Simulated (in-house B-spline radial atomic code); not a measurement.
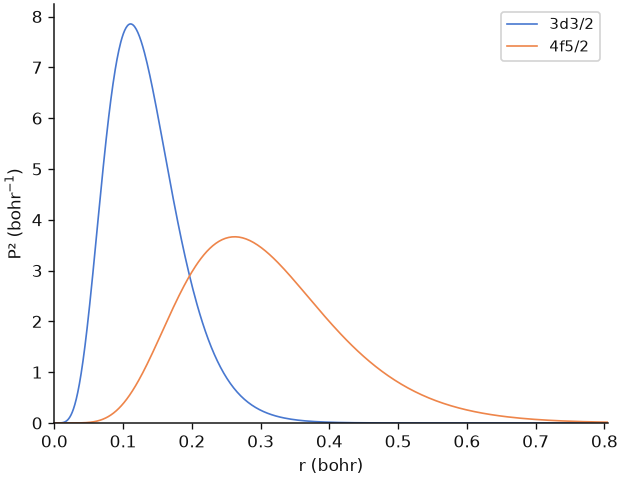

The uranium ion U³⁹⁺ in the configuration [Ar] 3d9 4s2 4p6 4d10 4f8 (3d3/2: 4, 3d5/2: 5, 4f5/2: 3.4286, 4f7/2: 4.5714). The calculation used an in-house B-spline radial code at this level: Dirac-Hartree-Fock, average of configuration, Fermi nucleus, basis-set limit.

```
Z = 92
electrons = 53.0
configuration = 1s2 2s2 2p6 3s2 3p6 3d-4 3d+5 4s2 4p6 4d10 4f8
hamiltonian = dirac
method = hf
spin_polarised = False
nucleus = fermi
rms_radius = 5.8571
mass_number = 238
atomic_mass = 238.050786936
speed_of_light = 137.035999084
```

The plot shows the radial probability densities P² (large components) of 4f5/2 and 3d3/2.

What does the plot show?

3d3/2: outer maximum at 0.110 bohr, ⟨r⟩ = 0.134 bohr, 0 nodes, eigenvalue −5319 eV; 4f5/2: outer maximum at 0.262 bohr, ⟨r⟩ = 0.310 bohr, 0 nodes, eigenvalue −1788 eV.

Cost: the calculation behind this took 1 s on one thread (processor not recorded).
